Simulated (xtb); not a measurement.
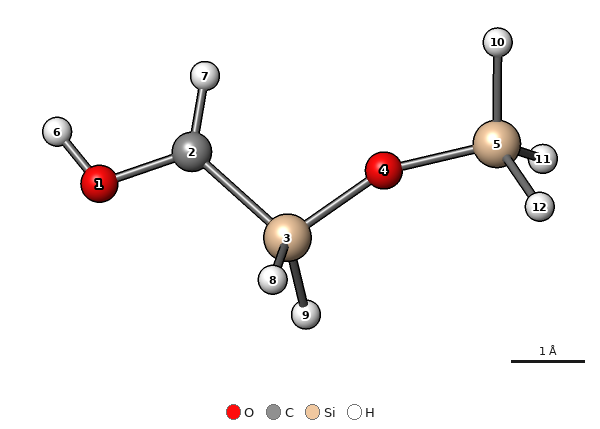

Figure 1. The input geometry (ball-and-stick view, seen at a tilt; atoms are numbered from 1 in the order of the input). Bond lengths as drawn: C–H 1.08 Å, C–O 1.36 Å, C–Si 1.85 Å, H–O 0.96 Å, H–Si 1.46 to 1.47 Å and O–Si 1.61 to 1.63 Å.

Geometry relaxation, with input and output: CH₇O₂Si₂ (part 1 of 3)

The run: geometry relaxation of CH₇O₂Si₂, multiplicity 2. Method and program: GFN2-xTB, GBSA solvent thf (xtb 6.7.1).

The geometry was optimised with GFN2-xTB.

### Input (mol.xyz)
```
12
start
O     -2.07689300     1.61806200     1.72944900
C     -0.98648800     1.26942900     0.99107900
Si    -0.82029200    -0.45998300     0.36112500
O      0.59787800    -0.43783100    -0.43705000
Si     1.79376400    -0.96711200    -1.38016700
H     -2.03611700     2.54430100     1.99383700
H     -0.25529000     2.04488300     0.80675700
H     -0.70512400    -1.47111000     1.41942500
H     -1.86578100    -0.84778700    -0.59440100
H      2.95046100    -0.15950700    -0.99945600
H      1.39512800    -0.74294600    -2.76924200
H      2.00875300    -2.39040900    -1.12135600
```

### File xtb.inp
```
$gbsa
   gbsagrid=vtight
$end
```

Launch command:
```bash
xtb mol.xyz --gbsa thf -I xtb.inp -o -c 0 --uhf 1 > xtb.out
```

### Output
```
* xtb version 6.7.1
   ID    Z sym.   atoms
    1    8 O      1, 4
    2    6 C      2
    3   14 Si     3, 5
    4    1 H      6-12

           -------------------------------------------------
          |                Calculation Setup                |
           -------------------------------------------------

          program call               : xtb mol.xyz --gbsa thf -I xtb.inp -o -c 0 --uhf 1
          coordinate file            : mol.xyz
          omp threads                :                     1

########################################################################
[WARNING] Please study the warnings concerning your input carefully
-1- readin_getIntValue: could not parse 'vtight'
########################################################################

           -------------------------------------------------
          |                 G F N 2 - x T B                 |
           -------------------------------------------------

      * Hamiltonian:
        H0-scaling (s, p, d)           1.850000    2.230000    2.230000
        zeta-weighting                 0.500000
      * Dispersion:
        s8                             2.700000
        a1                             0.520000
        a2                             5.000000
        s9                             5.000000
      * Repulsion:
        kExp                           1.500000    1.000000
        rExp                           1.000000
      * Coulomb:
        alpha                          2.000000
        third order                    shell-resolved
        anisotropic                    true
        a3                             3.000000
        a5                             4.000000
        cn-shift                       1.200000
        cn-exp                         4.000000
        max-rad                        5.000000

      * Solvation model:               GBSA
        Solvent                        thf
        Parameter file                 internal GFN2-xTB/GBSA
        Dielectric constant                7.6000E+00
        Reference state                gsolv [1 M gas/solution]
        Free energy shift                  3.3994E-03 Eh       2.1331E+00 kcal/mol
        Temperature                        2.9815E+02 K
        Density                            8.8300E-01 kg/L
        Solvent mass                       7.2106E+01 g/mol
        Interaction kernel             Still
        Born radius scaling (c1)           1.5128E+00
        Born radii integrator          GBOBC
        Born offset                        6.0704E-04 a0       1.1471E-03 AA
        H-bond correction              true
        Ion screening                  false
        Surface tension                    1.0000E-05 Eh       1.5569E+01 dyn/cm
        Grid points                               230 per atom

          ...................................................
          :                      SETUP                      :
          :.................................................:
          :  # basis functions                  39          :
          :  # atomic orbitals                  37          :
          :  # shells                           19          :
          :  # electrons                        31          :
          :  max. iterations                   250          :
          :  Hamiltonian                  GFN2-xTB          :
          :  restarted?                      false          :
          :  GBSA solvation                   true          :
          :  PC potential                    false          :
          :  electronic temp.          300.0000000     K    :
          :  accuracy                    1.0000000          :
          :  -> integral cutoff          0.2500000E+02      :
          :  -> integral neglect         0.1000000E-07      :
          :  -> SCF convergence          0.1000000E-05 Eh   :
          :  -> wf. convergence          0.1000000E-03 e    :
          :  Broyden damping             0.4000000          :
          :  net charge                          0          :
          :  unpaired electrons                  1          :
          ...................................................

 iter      E             dE          RMSdq      gap      omega  full diag
   1    -17.3955237 -0.173955E+02  0.794E+00    3.38       0.0  T
   2    -17.4750995 -0.795758E-01  0.465E+00    2.41       1.0  T
   3    -17.4765676 -0.146809E-02  0.189E+00    3.04       1.0  T
   4    -17.4781230 -0.155547E-02  0.982E-01    2.78       1.0  T
   5    -17.4800384 -0.191540E-02  0.328E-01    2.99       1.0  T
   6    -17.4802469 -0.208488E-03  0.138E-01    2.96       1.0  T
   7    -17.4802517 -0.479609E-05  0.105E-01    2.94       1.0  T
   8    -17.4802603 -0.853154E-05  0.492E-02    2.95       1.0  T
   9    -17.4802598  0.480184E-06  0.314E-02    2.94       1.0  T
  10    -17.4802617 -0.187898E-05  0.113E-02    2.95       2.5  T
  11    -17.4802618 -0.126928E-06  0.406E-03    2.95       7.1  T
  12    -17.4802618 -0.341846E-07  0.244E-03    2.95      11.8  T
  13    -17.4802619 -0.334333E-07  0.611E-04    2.95      47.2  T
  14    -17.4802619 -0.135943E-08  0.103E-04    2.95     279.6  T

   *** convergence criteria satisfied after 14 iterations ***

         #    Occupation            Energy/Eh            Energy/eV
      -------------------------------------------------------------
         1        2.0000           -0.7712901             -20.9879
       ...           ...                  ...                  ...
        10        2.0000           -0.4915634             -13.3761
        11        2.0000           -0.4782823             -13.0147
        12        2.0000           -0.4340331             -11.8106
        13        2.0000           -0.4295460             -11.6885
        14        2.0000           -0.4160982             -11.3226
        15        2.0000           -0.4097283             -11.1493
        16        1.0000           -0.3068370              -8.3495 (HOMO)
        17                         -0.1984251              -5.3994 (LUMO)
        18                         -0.1738275              -4.7301
        19                         -0.1723618              -4.6902
        20                         -0.1508383              -4.1045
        21                         -0.1463869              -3.9834
       ...                                ...                  ...
        37                          0.8961109              24.3844
      -------------------------------------------------------------
                  HL-Gap            0.1084119 Eh            2.9500 eV
             Fermi-level           -0.3054569 Eh           -8.3119 eV

 SCC (total)                   0 d,  0 h,  0 min,  0.008 sec
 SCC setup                      ...        0 min,  0.000 sec (  3.080%)
 Dispersion                     ...        0 min,  0.000 sec (  0.571%)
 classical contributions        ...        0 min,  0.000 sec (  0.180%)
 integral evaluation            ...        0 min,  0.001 sec ( 14.402%)
 iterations                     ...        0 min,  0.005 sec ( 53.876%)
 molecular gradient             ...        0 min,  0.002 sec ( 26.482%)
 printout                       ...        0 min,  0.000 sec (  1.301%)

         :::::::::::::::::::::::::::::::::::::::::::::::::::::
         ::                     SUMMARY                     ::
         :::::::::::::::::::::::::::::::::::::::::::::::::::::
         :: total energy             -17.344378316855 Eh    ::
         :: total w/o Gsasa/hb       -17.332598886529 Eh    ::
         :: gradient norm              0.013132240693 Eh/a0 ::
         :: HOMO-LUMO gap              2.950037740562 eV    ::
         ::.................................................::
         :: SCC energy               -17.480260356047 Eh    ::
         :: -> isotropic ES            0.070653246370 Eh    ::
         :: -> anisotropic ES          0.002958345247 Eh    ::
         :: -> anisotropic XC         -0.001202907945 Eh    ::
         :: -> dispersion             -0.007467949205 Eh    ::
         :: -> Gsolv                  -0.014827735278 Eh    ::
         ::    -> Gelec               -0.003048304952 Eh    ::
         ::    -> Gsasa               -0.006514069652 Eh    ::
         ::    -> Ghb                 -0.008664725732 Eh    ::
         ::    -> Gshift               0.003399365057 Eh    ::
         :: repulsion energy           0.135882039192 Eh    ::
         :: add. restraining           0.000000000000 Eh    ::
         :: total charge              -0.000000000000 e     ::
         :::::::::::::::::::::::::::::::::::::::::::::::::::::

      -----------------------------------------------------------
     |                   =====================                   |
     |                        A N C O P T                        |
     |                   =====================                   |
     |               Approximate Normal Coordinate               |
     |                Rational Function Optimizer                |
      -----------------------------------------------------------
      -----------------------------------------------------------
     |                   =====================                   |
     |                        A N C O P T                        |
     |                   =====================                   |
     |               Approximate Normal Coordinate               |
     |                Rational Function Optimizer                |
      -----------------------------------------------------------

          ...................................................
          :                      SETUP                      :
          :.................................................:
          :   optimization level            normal          :
          :   max. optcycles                   200          :
          :   ANC micro-cycles                  20          :
          :   degrees of freedom                30          :
          :.................................................:
          :   RF solver                   davidson          :
          :   write xtbopt.log                true          :
          :   linear?                        false          :
          :   energy convergence         0.5000000E-05 Eh   :
          :   grad. convergence          0.1000000E-02 Eh/α :
          :   maxmium RF displ.          1.0000000          :
          :   Hlow (freq-cutoff)         0.1000000E-01      :
          :   Hmax (freq-cutoff)         5.0000000          :
          :   S6 in model hess.         20.0000000          :
          ...................................................

generating ANC from exact Hessian ...
Using Lindh-Hessian (1995)
 Shifting diagonal of input Hessian by    1.0399474022693317E-002
 Lowest  eigenvalues of input Hessian
    0.010000    0.010086    0.000000    0.000000    0.000000    0.000000
    0.000000    0.000000    0.014777    0.016692    0.020771    0.026996
    0.032184    0.032973    0.033883    0.037567    0.041209    0.044381
 Highest eigenvalues
    0.690161    0.972836    1.107357    1.307193    1.618578    2.231342

........................................................................
.............................. CYCLE    1 ..............................
........................................................................

 iter      E             dE          RMSdq      gap      omega  full diag
   1    -17.4802619 -0.174803E+02  0.583E-05    2.95       0.0  T
   2    -17.4802619 -0.613909E-11  0.196E-05    2.95    1475.8  T
   3    -17.4802619 -0.126121E-11  0.240E-05    2.95    1200.9  T
     SCC iter.                  ...        0 min,  0.001 sec
     gradient                   ...        0 min,  0.002 sec
 * total energy  :   -17.3443783 Eh     change       -0.2683720E-10 Eh
   gradient norm :     0.0131320 Eh/α   predicted     0.0000000E+00 (-100.00%)
   displ. norm   :     0.0438119 α      lambda       -0.2039286E-03
   maximum displ.:     0.0253495 α      in ANC's #7, #6, #9, ...

........................................................................
.............................. CYCLE    2 ..............................
........................................................................

 iter      E             dE          RMSdq      gap      omega  full diag
   1    -17.4794737 -0.174795E+02  0.154E-01    2.94       0.0  T
   2    -17.4794785 -0.479003E-05  0.906E-02    2.97       1.0  T
   3    -17.4794737  0.474789E-05  0.538E-02    2.96       1.0  T
   4    -17.4794804 -0.668326E-05  0.152E-02    2.97       1.9  T
   5    -17.4794804  0.375621E-07  0.124E-02    2.97       2.3  T
   6    -17.4794805 -0.122489E-06  0.725E-03    2.97       4.0  T
   7    -17.4794805 -0.298203E-07  0.231E-03    2.97      12.5  T
   8    -17.4794805 -0.368718E-08  0.106E-03    2.97      27.3  T
   9    -17.4794805 -0.981260E-09  0.259E-04    2.97     111.6  T
  10    -17.4794805 -0.960441E-10  0.151E-04    2.97     191.0  T
     SCC iter.                  ...        0 min,  0.003 sec
     gradient                   ...        0 min,  0.002 sec
 * total energy  :   -17.3445211 Eh     change       -0.1428221E-03 Eh
   gradient norm :     0.0073798 Eh/α   predicted    -0.1021615E-03 ( -28.47%)
   displ. norm   :     0.0255588 α      lambda       -0.8107120E-04
   maximum displ.:     0.0114715 α      in ANC's #17, #14, #6, ...

........................................................................
.............................. CYCLE    3 ..............................
........................................................................

 iter      E             dE          RMSdq      gap      omega  full diag
   1    -17.4789590 -0.174790E+02  0.864E-02    2.96       0.0  T
   2    -17.4789617 -0.269536E-05  0.483E-02    2.98       1.0  T
   3    -17.4789607  0.103404E-05  0.332E-02    2.97       1.0  T
   4    -17.4789627 -0.202534E-05  0.131E-02    2.98       2.2  T
   5    -17.4789627 -0.265178E-07  0.109E-02    2.98       2.7  T
   6    -17.4789628 -0.439577E-07  0.664E-03    2.98       4.3  T
   7    -17.4789628 -0.280744E-07  0.123E-03    2.98      23.4  T
   8    -17.4789628 -0.213686E-08  0.617E-04    2.98      46.8  T
   9    -17.4789628 -0.428237E-09  0.142E-04    2.98     203.1  T
     SCC iter.                  ...        0 min,  0.003 sec
     gradient                   ...        0 min,  0.002 sec
 * total energy  :   -17.3445676 Eh     change       -0.4644019E-04 Eh
   gradient norm :     0.0028068 Eh/α   predicted    -0.4056203E-04 ( -12.66%)
   displ. norm   :     0.0091663 α      lambda       -0.9197216E-05
   maximum displ.:     0.0045836 α      in ANC's #17, #2, #12, ...

........................................................................
.............................. CYCLE    4 ..............................
........................................................................

 iter      E             dE          RMSdq      gap      omega  full diag
   1    -17.4790183 -0.174790E+02  0.246E-02    2.98       0.0  T
   2    -17.4790185 -0.106684E-06  0.160E-02    2.98       1.8  T
   3    -17.4790185 -0.195671E-08  0.738E-03    2.98       3.9  T
   4    -17.4790185 -0.524190E-07  0.447E-03    2.98       6.5  T
   5    -17.4790185  0.605044E-08  0.290E-03    2.98      10.0  T
   6    -17.4790185 -0.121819E-07  0.186E-03    2.98      15.5  T
   7    -17.4790185 -0.350261E-08  0.426E-04    2.98      67.8  T
   8    -17.4790185 -0.989573E-10  0.135E-04    2.98     214.0  T
     SCC iter.                  ...        0 min,  0.003 sec
     gradient                   ...        0 min,  0.002 sec
 * total energy  :   -17.3445740 Eh     change       -0.6454147E-05 Eh
   gradient norm :     0.0015051 Eh/α   predicted    -0.4598134E-05 ( -28.76%)
   displ. norm   :     0.0136336 α      lambda       -0.4096900E-05
   maximum displ.:     0.0090992 α      in ANC's #2, #4, #12, ...

........................................................................
.............................. CYCLE    5 ..............................
........................................................................

 iter      E             dE          RMSdq      gap      omega  full diag
   1    -17.4792235 -0.174792E+02  0.293E-02    2.98       0.0  T
   2    -17.4792236 -0.127104E-06  0.192E-02    2.98       1.5  T
   3    -17.4792236  0.444018E-07  0.849E-03    2.98       3.4  T
   4    -17.4792237 -0.970653E-07  0.630E-03    2.98       4.6  T
   5    -17.4792237  0.215053E-08  0.433E-03    2.98       6.7  T
   6    -17.4792237 -0.332681E-07  0.140E-03    2.98      20.6  T
   7    -17.4792237 -0.124947E-08  0.516E-04    2.98      56.0  T
   8    -17.4792237 -0.384972E-10  0.243E-04    2.98     118.6  T
     SCC iter.                  ...        0 min,  0.003 sec
     gradient                   ...        0 min,  0.002 sec
 * total energy  :   -17.3445762 Eh     change       -0.2195369E-05 Eh
   gradient norm :     0.0005601 Eh/α   predicted    -0.2048019E-05 (  -6.71%)
   displ. norm   :     0.0040738 α      lambda       -0.5679730E-06
   maximum displ.:     0.0024337 α      in ANC's #2, #17, #4, ...

   *** GEOMETRY OPTIMIZATION CONVERGED AFTER 5 ITERATIONS ***
```

The xtb run behind this (12 atoms in its input) took 0.08 s of wall time on one thread of Intel Xeon at 2.7 GHz. The host was shared with other jobs.
